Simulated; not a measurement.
# Fe (hcp type): the cost of one run

Method: DFT PBE, with the methods named in each step.

## 1. The system as given

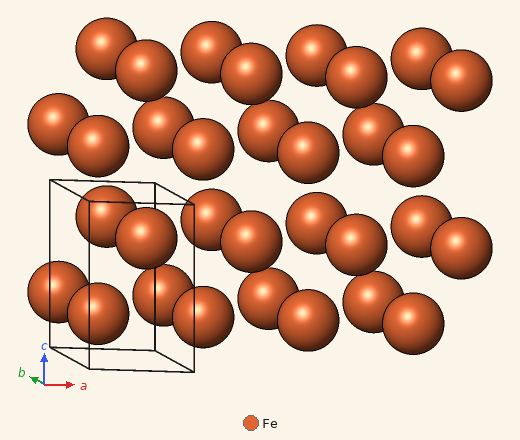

The starting structure, seen slightly off an axis (iron orange). 4×2×2 cells are drawn.

Structure file:

```cif
data_structure
_symmetry_space_group_name_H-M 'P 1'
_symmetry_Int_Tables_number 1
_cell_length_a 2.5303
_cell_length_b 2.5303
_cell_length_c 4.0991
_cell_angle_alpha 90.000
_cell_angle_beta 90.000
_cell_angle_gamma 120.000
_cell_volume 22.73
loop_
_atom_site_label
_atom_site_type_symbol
_atom_site_fract_x
_atom_site_fract_y
_atom_site_fract_z
_atom_site_occupancy
Fe1 Fe 0.33333 0.66667 0.25000 1
Fe2 Fe 0.66667 0.33333 0.75000 1
```

Whether this phase is the stable one at these pressures isn't tested.

Atoms are numbered in the order of the input: Fe1, Fe2.

## 2. Cell relaxed at zero pressure, PAW

Input file input.yaml:

```yaml
crystal:
  lattice:
    - [2.5302990833, 0.0, 0.0]
    - [-1.2651495417, 2.1913032853, 0.0]
    - [0.0, 0.0, 4.099084515]
  atoms:
    - { symbol: Fe, position: [0.3333333333, 0.6666666667, 0.25] }
    - { symbol: Fe, position: [0.6666666667, 0.3333333333, 0.75] }
kpoints:
  mp_grid: { grid: [17, 17, 9] }
scf:
  occupations: { method: fermi_dirac, width: 0.1 }
hamiltonian:
  xc: pbe
  pseudopotentials: { kind: paw }
output:
  forces: true
  stress: true
relax:
  f_tol: 0.005
  max_steps: 40
  cell: {}
```

Run with:

```sh
dft run input.yaml --threads 1 --pin off --max-ram 2048MiB --backend cpu --events-out ev --progress --plain --runs-dir out
```

**Question.** How long does this run take on 1 thread of Arm Neoverse V1, shared host, and how much memory does it need?

About 37 s, with a peak of 0.36 GiB.
